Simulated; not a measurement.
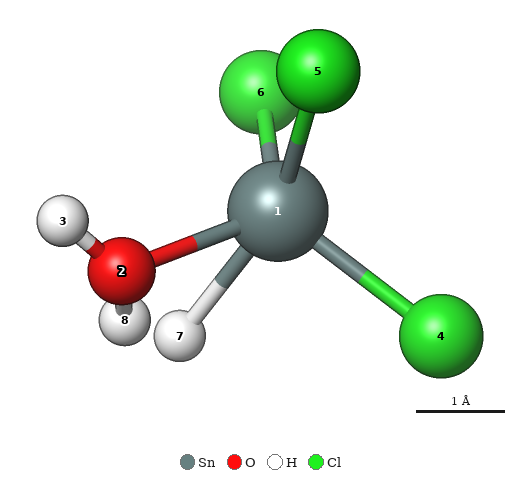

Fig. 1: The starting structure (ball-and-stick view, seen at a tilt; atoms are numbered from 1 in the order of the input). Sticks mark near contacts.

## Run report: SnH3Cl3O, molecular dynamics (part 1 of 4)

- system: SnH3Cl3O
- method: RKS PBE/def2-SVP

It belongs to a series of runs on one base structure; here: dynamics from the highest image of the converged band. Figures and captions count atoms from 1; the log counts them from 0 in places.

Input
```yaml
crystal:
  periodic: [false, false, false]
  atoms:
    - { symbol: Sn, position_ang: [0.122975, -0.208454, -0.054449] }
    - { symbol: O, position_ang: [0.107807, -0.21463, 2.090139] }
    - { symbol: H, position_ang: [-0.675363, -0.027404, 2.652851] }
    - { symbol: Cl, position_ang: [2.140265, 0.415252, -1.103227] }
    - { symbol: Cl, position_ang: [-1.199972, 1.751066, -0.203938] }
    - { symbol: Cl, position_ang: [-1.213437, -1.778507, -1.205027] }
    - { symbol: H, position_ang: [1.042575, -1.758003, 0.921544] }
    - { symbol: H, position_ang: [0.642148, -1.306721, 1.731609] }
basis:
  gaussian: { orbitals: def2-SVP }
hamiltonian:
  xc: pbe
md:
  timestep: 0.5
  n_steps: 200
  ensemble: nve
  temperature: 300.0
  initial_velocities: maxwell_boltzmann
  seed: 3181
```

Run on 4 threads of Intel Xeon (Granite Rapids), 32 GiB of memory available, shared host.

Launch command:
```bash
dft run input.yaml --threads 4 --pin off --max-ram 5120MiB --backend cpu --events-out ev --progress --plain --runs-dir out
```

What the program printed
```
Engine: dft, x86_64-unknown-linux-gnu
Functional definition: PBE
  parameter kappa = 0.804
  parameter beta = 0.06672455060314922
  exchange = pbe_x(kappa = kappa, mu = beta*pi^2/3)
  correlation = pbe_c(beta = beta)
1193 factors; their error is unknown
mean field evaluation 1: about -45460.2460 eV, gradient 5.5e1 eV
mean field evaluation 2: about -45392.0278 eV, gradient 1.7e2 eV
mean field evaluation 4: about -45465.3248 eV, gradient 1.8e1 eV
mean field evaluation 8: about -45466.1765 eV, gradient 2.1e-1 eV
mean field evaluation 16: about -45466.1282 eV, gradient 1.3e-4 eV
mean field -45466.12822396 eV, -1670.8493941820 hartree, gradient 4.9e-5 eV, S^2 0.000000; 0 other end points of the search recorded, 0 dependent functions left out
the calculation of the forces begins
reference -45466.12826132 eV, -1670.8493955551 hartree; 42, 42 occupied and 67, 67 virtual orbitals, 1193 factors
md step     0: t =     0.00 fs  T =   300.0 K  F+E_penalty+E_count = -45466.12822396 eV  E_kin = 0.232668 eV  conserved = -45465.89555596 eV  (27 SCF iters)
these checks for a lower state are left out or cut short: starts, cluster_reference, orbital_swaps, neighbouring_geometries, increment
1193 factors; their error is unknown
mean field -45466.12515445 eV, -1670.8492813796 hartree, gradient 7.0e-6 eV, S^2 0.000000; 0 other end points of the search recorded, 0 dependent functions left out
the calculation of the forces begins
reference -45466.12519177 eV, -1670.8492827512 hartree; 42, 42 occupied and 67, 67 virtual orbitals, 1193 factors
md step     1: t =     0.50 fs  T =   296.1 K  F+E_penalty+E_count = -45466.12515445 eV  E_kin = 0.229650 eV  conserved = -45465.89550466 eV  (30 SCF iters)
[... from here on the SCF iterations and repeated set-up lines of each step are left out, up to the last step ...]
md step     2: t =     1.00 fs  T =   286.0 K  F+E_penalty+E_count = -45466.11712228 eV  E_kin = 0.221809 eV  conserved = -45465.89531319 eV  (30 SCF iters)
md step     3: t =     1.50 fs  T =   273.5 K  F+E_penalty+E_count = -45466.10716641 eV  E_kin = 0.212101 eV  conserved = -45465.89506498 eV  (29 SCF iters)
md step     4: t =     2.00 fs  T =   263.3 K  F+E_penalty+E_count = -45466.09913021 eV  E_kin = 0.204236 eV  conserved = -45465.89489452 eV  (29 SCF iters)
md step     5: t =     2.50 fs  T =   258.8 K  F+E_penalty+E_count = -45466.09562882 eV  E_kin = 0.200731 eV  conserved = -45465.89489797 eV  (29 SCF iters)
md step     6: t =     3.00 fs  T =   259.9 K  F+E_penalty+E_count = -45466.09661951 eV  E_kin = 0.201562 eV  conserved = -45465.89505800 eV  (29 SCF iters)
md step     7: t =     3.50 fs  T =   263.5 K  F+E_penalty+E_count = -45466.09965625 eV  E_kin = 0.204397 eV  conserved = -45465.89525937 eV  (29 SCF iters)
md step     8: t =     4.00 fs  T =   265.9 K  F+E_penalty+E_count = -45466.10161268 eV  E_kin = 0.206236 eV  conserved = -45465.89537685 eV  (29 SCF iters)
md step     9: t =     4.50 fs  T =   264.6 K  F+E_penalty+E_count = -45466.10058870 eV  E_kin = 0.205235 eV  conserved = -45465.89535333 eV  (29 SCF iters)
md step    10: t =     5.00 fs  T =   260.0 K  F+E_penalty+E_count = -45466.09683991 eV  E_kin = 0.201629 eV  conserved = -45465.89521115 eV  (29 SCF iters)
md step    11: t =     5.50 fs  T =   254.6 K  F+E_penalty+E_count = -45466.09249837 eV  E_kin = 0.197481 eV  conserved = -45465.89501693 eV  (29 SCF iters)
md step    12: t =     6.00 fs  T =   252.4 K  F+E_penalty+E_count = -45466.09056989 eV  E_kin = 0.195728 eV  conserved = -45465.89484202 eV  (30 SCF iters)
md step    13: t =     6.50 fs  T =   256.7 K  F+E_penalty+E_count = -45466.09381446 eV  E_kin = 0.199075 eV  conserved = -45465.89473915 eV  (30 SCF iters)
md step    14: t =     7.00 fs  T =   269.7 K  F+E_penalty+E_count = -45466.10389175 eV  E_kin = 0.209157 eV  conserved = -45465.89473518 eV  (30 SCF iters)
md step    15: t =     7.50 fs  T =   291.5 K  F+E_penalty+E_count = -45466.12091469 eV  E_kin = 0.226084 eV  conserved = -45465.89483090 eV  (30 SCF iters)
md step    16: t =     8.00 fs  T =   320.3 K  F+E_penalty+E_count = -45466.14344060 eV  E_kin = 0.248441 eV  conserved = -45465.89499982 eV  (30 SCF iters)
md step    17: t =     8.50 fs  T =   352.9 K  F+E_penalty+E_count = -45466.16891422 eV  E_kin = 0.273726 eV  conserved = -45465.89518796 eV  (30 SCF iters)
md step    18: t =     9.00 fs  T =   385.8 K  F+E_penalty+E_count = -45466.19454831 eV  E_kin = 0.299228 eV  conserved = -45465.89531983 eV  (29 SCF iters)
md step    19: t =     9.50 fs  T =   416.7 K  F+E_penalty+E_count = -45466.21849785 eV  E_kin = 0.323172 eV  conserved = -45465.89532567 eV  (30 SCF iters)
md step    20: t =    10.00 fs  T =   445.8 K  F+E_penalty+E_count = -45466.24089874 eV  E_kin = 0.345713 eV  conserved = -45465.89518552 eV  (29 SCF iters)
md step    21: t =    10.50 fs  T =   476.0 K  F+E_penalty+E_count = -45466.26409803 eV  E_kin = 0.369131 eV  conserved = -45465.89496673 eV  (28 SCF iters)
md step    22: t =    11.00 fs  T =   511.6 K  F+E_penalty+E_count = -45466.29156199 eV  E_kin = 0.396755 eV  conserved = -45465.89480748 eV  (28 SCF iters)
md step    23: t =    11.50 fs  T =   555.7 K  F+E_penalty+E_count = -45466.32577674 eV  E_kin = 0.430948 eV  conserved = -45465.89482919 eV  (28 SCF iters)
md step    24: t =    12.00 fs  T =   607.8 K  F+E_penalty+E_count = -45466.36645719 eV  E_kin = 0.471417 eV  conserved = -45465.89504021 eV  (28 SCF iters)
md step    25: t =    12.50 fs  T =   664.2 K  F+E_penalty+E_count = -45466.41043293 eV  E_kin = 0.515104 eV  conserved = -45465.89532881 eV  (28 SCF iters)
md step    26: t =    13.00 fs  T =   719.2 K  F+E_penalty+E_count = -45466.45331234 eV  E_kin = 0.557762 eV  conserved = -45465.89555063 eV  (28 SCF iters)
md step    27: t =    13.50 fs  T =   768.5 K  F+E_penalty+E_count = -45466.49167016 eV  E_kin = 0.596049 eV  conserved = -45465.89562115 eV  (28 SCF iters)
md step    28: t =    14.00 fs  T =   810.8 K  F+E_penalty+E_count = -45466.52437921 eV  E_kin = 0.628835 eV  conserved = -45465.89554427 eV  (28 SCF iters)
md step    29: t =    14.50 fs  T =   847.4 K  F+E_penalty+E_count = -45466.55261771 eV  E_kin = 0.657237 eV  conserved = -45465.89538078 eV  (28 SCF iters)
md step    30: t =    15.00 fs  T =   881.6 K  F+E_penalty+E_count = -45466.57895726 eV  E_kin = 0.683750 eV  conserved = -45465.89520689 eV  (28 SCF iters)
md step    31: t =    15.50 fs  T =   916.9 K  F+E_penalty+E_count = -45466.60616654 eV  E_kin = 0.711081 eV  conserved = -45465.89508541 eV  (28 SCF iters)
md step    32: t =    16.00 fs  T =   955.6 K  F+E_penalty+E_count = -45466.63618787 eV  E_kin = 0.741133 eV  conserved = -45465.89505506 eV  (28 SCF iters)
md step    33: t =    16.50 fs  T =   998.5 K  F+E_penalty+E_count = -45466.66949314 eV  E_kin = 0.774366 eV  conserved = -45465.89512693 eV  (29 SCF iters)
md step    34: t =    17.00 fs  T =  1043.9 K  F+E_penalty+E_count = -45466.70489692 eV  E_kin = 0.809615 eV  conserved = -45465.89528187 eV  (29 SCF iters)
md step    35: t =    17.50 fs  T =  1088.8 K  F+E_penalty+E_count = -45466.73986477 eV  E_kin = 0.844395 eV  conserved = -45465.89547016 eV  (29 SCF iters)
md step    36: t =    18.00 fs  T =  1129.1 K  F+E_penalty+E_count = -45466.77131110 eV  E_kin = 0.875692 eV  conserved = -45465.89561942 eV  (29 SCF iters)
md step    37: t =    18.50 fs  T =  1161.9 K  F+E_penalty+E_count = -45466.79674517 eV  E_kin = 0.901088 eV  conserved = -45465.89565692 eV  (28 SCF iters)
md step    38: t =    19.00 fs  T =  1186.0 K  F+E_penalty+E_count = -45466.81538398 eV  E_kin = 0.919833 eV  conserved = -45465.89555120 eV  (28 SCF iters)
md step    39: t =    19.50 fs  T =  1203.3 K  F+E_penalty+E_count = -45466.82861570 eV  E_kin = 0.933268 eV  conserved = -45465.89534814 eV  (29 SCF iters)
md step    40: t =    20.00 fs  T =  1217.4 K  F+E_penalty+E_count = -45466.83930326 eV  E_kin = 0.944138 eV  conserved = -45465.89516511 eV  (28 SCF iters)
md step    41: t =    20.50 fs  T =  1231.3 K  F+E_penalty+E_count = -45466.85006236 eV  E_kin = 0.954943 eV  conserved = -45465.89511973 eV  (28 SCF iters)
md step    42: t =    21.00 fs  T =  1245.9 K  F+E_penalty+E_count = -45466.86154289 eV  E_kin = 0.966298 eV  conserved = -45465.89524459 eV  (28 SCF iters)
md step    43: t =    21.50 fs  T =  1259.1 K  F+E_penalty+E_count = -45466.87195997 eV  E_kin = 0.976500 eV  conserved = -45465.89546021 eV  (28 SCF iters)
md step    44: t =    22.00 fs  T =  1267.0 K  F+E_penalty+E_count = -45466.87824250 eV  E_kin = 0.982605 eV  conserved = -45465.89563706 eV  (28 SCF iters)
md step    45: t =    22.50 fs  T =  1266.5 K  F+E_penalty+E_count = -45466.87791977 eV  E_kin = 0.982235 eV  conserved = -45465.89568468 eV  (28 SCF iters)
md step    46: t =    23.00 fs  T =  1257.0 K  F+E_penalty+E_count = -45466.87046910 eV  E_kin = 0.974876 eV  conserved = -45465.89559279 eV  (28 SCF iters)
md step    47: t =    23.50 fs  T =  1240.5 K  F+E_penalty+E_count = -45466.85748703 eV  E_kin = 0.962072 eV  conserved = -45465.89541482 eV  (28 SCF iters)
md step    48: t =    24.00 fs  T =  1220.6 K  F+E_penalty+E_count = -45466.84189219 eV  E_kin = 0.946667 eV  conserved = -45465.89522486 eV  (28 SCF iters)
md step    49: t =    24.50 fs  T =  1201.3 K  F+E_penalty+E_count = -45466.82677361 eV  E_kin = 0.931688 eV  conserved = -45465.89508547 eV  (28 SCF iters)
md step    50: t =    25.00 fs  T =  1185.4 K  F+E_penalty+E_count = -45466.81440294 eV  E_kin = 0.919373 eV  conserved = -45465.89503018 eV  (28 SCF iters)
md step    51: t =    25.50 fs  T =  1174.1 K  F+E_penalty+E_count = -45466.80568235 eV  E_kin = 0.910619 eV  conserved = -45465.89506350 eV  (28 SCF iters)
md step    52: t =    26.00 fs  T =  1166.8 K  F+E_penalty+E_count = -45466.80007153 eV  E_kin = 0.904908 eV  conserved = -45465.89516398 eV  (29 SCF iters)
md step    53: t =    26.50 fs  T =  1161.3 K  F+E_penalty+E_count = -45466.79593638 eV  E_kin = 0.900645 eV  conserved = -45465.89529139 eV  (30 SCF iters)
md step    54: t =    27.00 fs  T =  1155.1 K  F+E_penalty+E_count = -45466.79120611 eV  E_kin = 0.895811 eV  conserved = -45465.89539476 eV  (30 SCF iters)
md step    55: t =    27.50 fs  T =  1146.0 K  F+E_penalty+E_count = -45466.78419682 eV  E_kin = 0.888773 eV  conserved = -45465.89542392 eV  (30 SCF iters)
md step    56: t =    28.00 fs  T =  1133.5 K  F+E_penalty+E_count = -45466.77440775 eV  E_kin = 0.879062 eV  conserved = -45465.89534555 eV  (30 SCF iters)
md step    57: t =    28.50 fs  T =  1119.0 K  F+E_penalty+E_count = -45466.76302066 eV  E_kin = 0.867854 eV  conserved = -45465.89516618 eV  (29 SCF iters)
md step    58: t =    29.00 fs  T =  1106.1 K  F+E_penalty+E_count = -45466.75276528 eV  E_kin = 0.857818 eV  conserved = -45465.89494768 eV  (29 SCF iters)
md step    59: t =    29.50 fs  T =  1098.8 K  F+E_penalty+E_count = -45466.74694353 eV  E_kin = 0.852150 eV  conserved = -45465.89479357 eV  (28 SCF iters)
md step    60: t =    30.00 fs  T =  1099.9 K  F+E_penalty+E_count = -45466.74786745 eV  E_kin = 0.853076 eV  conserved = -45465.89479171 eV  (28 SCF iters)
md step    61: t =    30.50 fs  T =  1109.7 K  F+E_penalty+E_count = -45466.75556004 eV  E_kin = 0.860608 eV  conserved = -45465.89495211 eV  (29 SCF iters)
md step    62: t =    31.00 fs  T =  1124.9 K  F+E_penalty+E_count = -45466.76762635 eV  E_kin = 0.872431 eV  conserved = -45465.89519493 eV  (29 SCF iters)
md step    63: t =    31.50 fs  T =  1141.2 K  F+E_penalty+E_count = -45466.78044467 eV  E_kin = 0.885038 eV  conserved = -45465.89540639 eV  (29 SCF iters)
md step    64: t =    32.00 fs  T =  1154.5 K  F+E_penalty+E_count = -45466.79087091 eV  E_kin = 0.895362 eV  conserved = -45465.89550919 eV  (30 SCF iters)
md step    65: t =    32.50 fs  T =  1162.9 K  F+E_penalty+E_count = -45466.79742498 eV  E_kin = 0.901934 eV  conserved = -45465.89549116 eV  (30 SCF iters)
md step    66: t =    33.00 fs  T =  1167.0 K  F+E_penalty+E_count = -45466.80050343 eV  E_kin = 0.905115 eV  conserved = -45465.89538883 eV  (28 SCF iters)
md step    67: t =    33.50 fs  T =  1168.9 K  F+E_penalty+E_count = -45466.80183749 eV  E_kin = 0.906584 eV  conserved = -45465.89525372 eV  (28 SCF iters)
md step    68: t =    34.00 fs  T =  1171.5 K  F+E_penalty+E_count = -45466.80368104 eV  E_kin = 0.908550 eV  conserved = -45465.89513068 eV  (28 SCF iters)
md step    69: t =    34.50 fs  T =  1177.2 K  F+E_penalty+E_count = -45466.80807400 eV  E_kin = 0.913022 eV  conserved = -45465.89505236 eV  (28 SCF iters)
md step    70: t =    35.00 fs  T =  1187.8 K  F+E_penalty+E_count = -45466.81628931 eV  E_kin = 0.921247 eV  conserved = -45465.89504193 eV  (28 SCF iters)
md step    71: t =    35.50 fs  T =  1203.4 K  F+E_penalty+E_count = -45466.82844383 eV  E_kin = 0.933331 eV  conserved = -45465.89511312 eV  (28 SCF iters)
md step    72: t =    36.00 fs  T =  1222.4 K  F+E_penalty+E_count = -45466.84328807 eV  E_kin = 0.948027 eV  conserved = -45465.89526101 eV  (27 SCF iters)
md step    73: t =    36.50 fs  T =  1241.5 K  F+E_penalty+E_count = -45466.85831323 eV  E_kin = 0.962864 eV  conserved = -45465.89544882 eV  (27 SCF iters)
md step    74: t =    37.00 fs  T =  1256.8 K  F+E_penalty+E_count = -45466.87036122 eV  E_kin = 0.974756 eV  conserved = -45465.89560504 eV  (27 SCF iters)
md step    75: t =    37.50 fs  T =  1265.0 K  F+E_penalty+E_count = -45466.87675342 eV  E_kin = 0.981108 eV  conserved = -45465.89564550 eV  (27 SCF iters)
md step    76: t =    38.00 fs  T =  1265.0 K  F+E_penalty+E_count = -45466.87657556 eV  E_kin = 0.981053 eV  conserved = -45465.89552295 eV  (27 SCF iters)
md step    77: t =    38.50 fs  T =  1258.6 K  F+E_penalty+E_count = -45466.87138214 eV  E_kin = 0.976106 eV  conserved = -45465.89527583 eV  (27 SCF iters)
md step    78: t =    39.00 fs  T =  1250.2 K  F+E_penalty+E_count = -45466.86461731 eV  E_kin = 0.969586 eV  conserved = -45465.89503099 eV  (27 SCF iters)
md step    79: t =    39.50 fs  T =  1244.0 K  F+E_penalty+E_count = -45466.85975415 eV  E_kin = 0.964824 eV  conserved = -45465.89493059 eV  (28 SCF iters)
md step    80: t =    40.00 fs  T =  1241.9 K  F+E_penalty+E_count = -45466.85823181 eV  E_kin = 0.963205 eV  conserved = -45465.89502698 eV  (29 SCF iters)
md step    81: t =    40.50 fs  T =  1242.3 K  F+E_penalty+E_count = -45466.85868867 eV  E_kin = 0.963446 eV  conserved = -45465.89524267 eV  (28 SCF iters)
md step    82: t =    41.00 fs  T =  1241.2 K  F+E_penalty+E_count = -45466.85806353 eV  E_kin = 0.962629 eV  conserved = -45465.89543479 eV  (27 SCF iters)
md step    83: t =    41.50 fs  T =  1235.5 K  F+E_penalty+E_count = -45466.85366738 eV  E_kin = 0.958171 eV  conserved = -45465.89549631 eV  (27 SCF iters)
md step    84: t =    42.00 fs  T =  1224.1 K  F+E_penalty+E_count = -45466.84477590 eV  E_kin = 0.949369 eV  conserved = -45465.89540653 eV  (27 SCF iters)
md step    85: t =    42.50 fs  T =  1209.1 K  F+E_penalty+E_count = -45466.83295663 eV  E_kin = 0.937739 eV  conserved = -45465.89521811 eV  (28 SCF iters)
md step    86: t =    43.00 fs  T =  1194.3 K  F+E_penalty+E_count = -45466.82127642 eV  E_kin = 0.926261 eV  conserved = -45465.89501575 eV  (29 SCF iters)
md step    87: t =    43.50 fs  T =  1183.8 K  F+E_penalty+E_count = -45466.81298861 eV  E_kin = 0.918110 eV  conserved = -45465.89487899 eV  (28 SCF iters)
md step    88: t =    44.00 fs  T =  1180.3 K  F+E_penalty+E_count = -45466.81027871 eV  E_kin = 0.915420 eV  conserved = -45465.89485839 eV  (26 SCF iters)
md step    89: t =    44.50 fs  T =  1184.3 K  F+E_penalty+E_count = -45466.81346117 eV  E_kin = 0.918498 eV  conserved = -45465.89496348 eV  (26 SCF iters)
md step    90: t =    45.00 fs  T =  1193.6 K  F+E_penalty+E_count = -45466.82083599 eV  E_kin = 0.925676 eV  conserved = -45465.89516016 eV  (27 SCF iters)
md step    91: t =    45.50 fs  T =  1204.1 K  F+E_penalty+E_count = -45466.82925150 eV  E_kin = 0.933875 eV  conserved = -45465.89537666 eV  (26 SCF iters)
md step    92: t =    46.00 fs  T =  1211.7 K  F+E_penalty+E_count = -45466.83526385 eV  E_kin = 0.939744 eV  conserved = -45465.89551967 eV  (26 SCF iters)
md step    93: t =    46.50 fs  T =  1213.4 K  F+E_penalty+E_count = -45466.83660718 eV  E_kin = 0.941100 eV  conserved = -45465.89550707 eV  (26 SCF iters)
md step    94: t =    47.00 fs  T =  1209.6 K  F+E_penalty+E_count = -45466.83344436 eV  E_kin = 0.938128 eV  conserved = -45465.89531644 eV  (26 SCF iters)
md step    95: t =    47.50 fs  T =  1203.8 K  F+E_penalty+E_count = -45466.82864991 eV  E_kin = 0.933622 eV  conserved = -45465.89502792 eV  (26 SCF iters)
md step    96: t =    48.00 fs  T =  1201.4 K  F+E_penalty+E_count = -45466.82654295 eV  E_kin = 0.931737 eV  conserved = -45465.89480604 eV  (26 SCF iters)
md step    97: t =    48.50 fs  T =  1206.4 K  F+E_penalty+E_count = -45466.83041211 eV  E_kin = 0.935616 eV  conserved = -45465.89479660 eV  (27 SCF iters)
md step    98: t =    49.00 fs  T =  1218.9 K  F+E_penalty+E_count = -45466.84037224 eV  E_kin = 0.945362 eV  conserved = -45465.89501053 eV  (27 SCF iters)
md step    99: t =    49.50 fs  T =  1235.1 K  F+E_penalty+E_count = -45466.85321966 eV  E_kin = 0.957908 eV  conserved = -45465.89531120 eV  (27 SCF iters)
md step   100: t =    50.00 fs  T =  1249.3 K  F+E_penalty+E_count = -45466.86444545 eV  E_kin = 0.968921 eV  conserved = -45465.89552427 eV  (27 SCF iters)
md step   101: t =    50.50 fs  T =  1257.5 K  F+E_penalty+E_count = -45466.87083906 eV  E_kin = 0.975282 eV  conserved = -45465.89555691 eV  (28 SCF iters)
md step   102: t =    51.00 fs  T =  1259.1 K  F+E_penalty+E_count = -45466.87193190 eV  E_kin = 0.976502 eV  conserved = -45465.89543027 eV  (29 SCF iters)
md step   103: t =    51.50 fs  T =  1256.5 K  F+E_penalty+E_count = -45466.86973580 eV  E_kin = 0.974503 eV  conserved = -45465.89523311 eV  (25 SCF iters)
md step   104: t =    52.00 fs  T =  1253.7 K  F+E_penalty+E_count = -45466.86740855 eV  E_kin = 0.972350 eV  conserved = -45465.89505876 eV  (25 SCF iters)
md step   105: t =    52.50 fs  T =  1254.4 K  F+E_penalty+E_count = -45466.86779625 eV  E_kin = 0.972830 eV  conserved = -45465.89496595 eV  (26 SCF iters)
md step   106: t =    53.00 fs  T =  1260.4 K  F+E_penalty+E_count = -45466.87246605 eV  E_kin = 0.977493 eV  conserved = -45465.89497337 eV  (26 SCF iters)
```

The PBE/def2-SVP dynamics run behind this (8 atoms in its input) took 2 min on 4 threads of Intel Xeon 6975P-C (Granite Rapids). The machine was shared with other jobs. The program was a development build.
